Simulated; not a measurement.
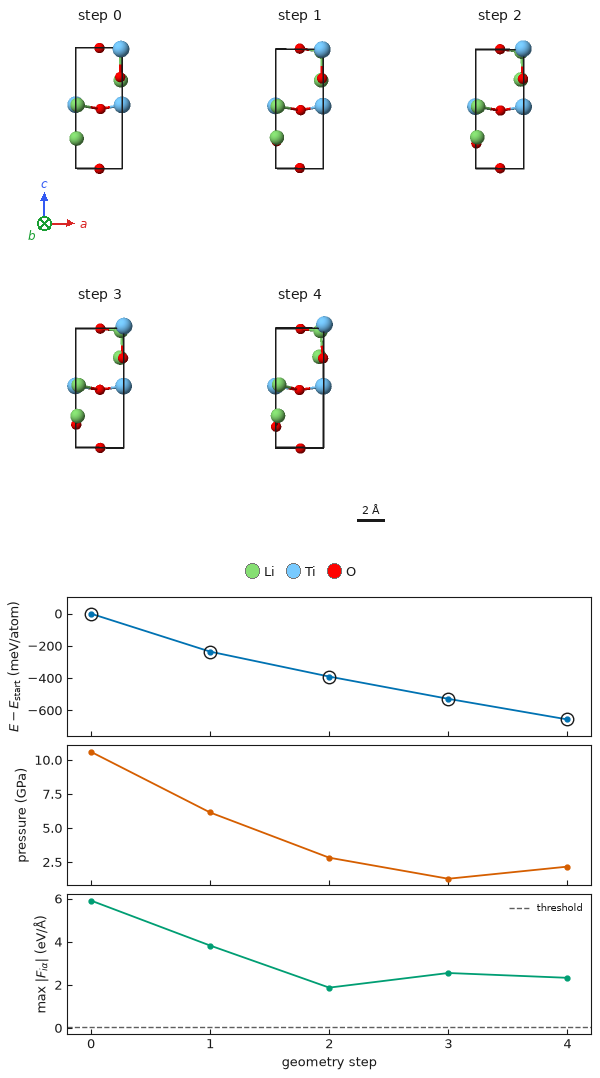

Frames of a relaxation of crystalline Li$_{2}$TiO$_{2}$ (a generated structure, set up in P1) (coarse preliminary run), marked on the history of the run. A ball-and-stick model of the cell of the calculation, seen along the b axis.

Method: DFT PBE, scalar-relativistic, plane waves, PAW.

Input file:
```yaml
crystal:
  lattice:
    - [0.0095213205, -0.0150821401, -3.522072773]
    - [0.0528158513, -4.564922859, -0.0185558863]
    - [-9.165042406, 0.1056317025, 0.023428577]
  atoms:
    - { symbol: Li, position: [-0.0296512104, 0.9828645831, 0.7320827845], spin: 0.12 }
    - { symbol: Li, position: [0.0198419132, 1.0242142483, 0.2478290466], spin: 0.12 }
    - { symbol: Li, position: [0.0399295163, 0.5846743131, 0.5252778478], spin: 0.12 }
    - { symbol: Li, position: [-0.0344391664, 0.4666651504, -0.0164661638], spin: 0.12 }
    - { symbol: Ti, position: [-0.0008642437, 0.9846710041, 0.5281571722], spin: 1.01 }
    - { symbol: Ti, position: [-0.0251674132, 1.0315701317, -0.0100908459], spin: 1.01 }
    - { symbol: O, position: [0.510810338, 0.982107467, 0.9976760157] }
    - { symbol: O, position: [0.5366837115, 0.9572692774, 0.4930682509] }
    - { symbol: O, position: [-0.0429280996, 0.5136878478, 0.7579602172] }
    - { symbol: O, position: [0.0257846543, 0.4722759772, 0.2445056748] }
basis:
  ecutwfc: 420
kpoints:
  mp_grid: { grid: [6, 6, 4] }
hamiltonian:
  xc: pbe
scf:
  occupations: { method: gaussian, width: 0.2 }
  lower_state_search: "off"
output:
  forces: true
  stress: true
  eigenvalues: true
  populations: true
magnetization:
  spin_polarized: true
relax:
  adjacent_minimum: "off"
  f_tol: 0.025
  max_steps: 60
  cell: { stress_tol: 0.25 }
```

Launched with:
```bash
dft run input.yaml --threads 1 --pin off --max-ram 2560MiB --backend cpu --events-out ev --progress --plain --runs-dir out
```

### Describe the path.

The run was cut off at its time limit before the relaxation converged, so the last structure is only a point on the way. The atom that moves furthest relative to the cell is O10 (0.72 Å roughly along [0 −1 −1]). By element the largest moves are O 0.72 Å, Li 0.47 Å, Ti 0.43 Å. Cell: a 3.522 → 3.628 Å (+3.0 %), b 4.565 → 4.435 Å (−2.9 %), c 9.166 → 9.072 Å (−1.0 %), α 91.3° → 92.7°, β 90.3° → 90.1°, γ 89.5° → 89.8°. Volume −1.0 %. Some distances before and after: Ti6–O10 3.051 → 1.858 Å, Li4–O7 2.836 → 2.288 Å, Li3–Ti5 2.745 → 2.221 Å, Li3–Ti5 (another image) 1.830 → 2.251 Å. New bonds form: Li4–O7 (2.84 → 2.29 Å), Ti6–O10 (3.05 → 1.86 Å). Bond angles that change, for instance: Li2–O10–Li4 91.5° → 141.9°, O9–Li4–O10 172.2° → 149.5°, Li1–O9–Li3 73.7° → 94.3°. The space group stays P1 (No. 1). Over 4 geometry steps the energy falls by 656 meV per atom. Largest force component: 5.9 eV/Å at the start, 2.3 eV/Å at the end. The pressure goes from 10.60 to 2.17 GPa. The run took 9.2 min on 1 thread of Intel(R) Xeon(R) Platinum 8488C (Sapphire Rapids), with other jobs on the host, peak memory 0.98 GiB. From step 0 to 1: Li4 moves most (0.19 Å), volume −2.2 %, energy −235 meV per atom. From step 1 to 2: O10 moves most (0.19 Å), volume +0.3 %, energy −155 meV per atom. From step 2 to 3: O10 moves most (0.19 Å), volume +0.7 %, energy −138 meV per atom. From step 3 to 4: O10 moves most (0.19 Å), volume +0.2 %, energy −128 meV per atom.
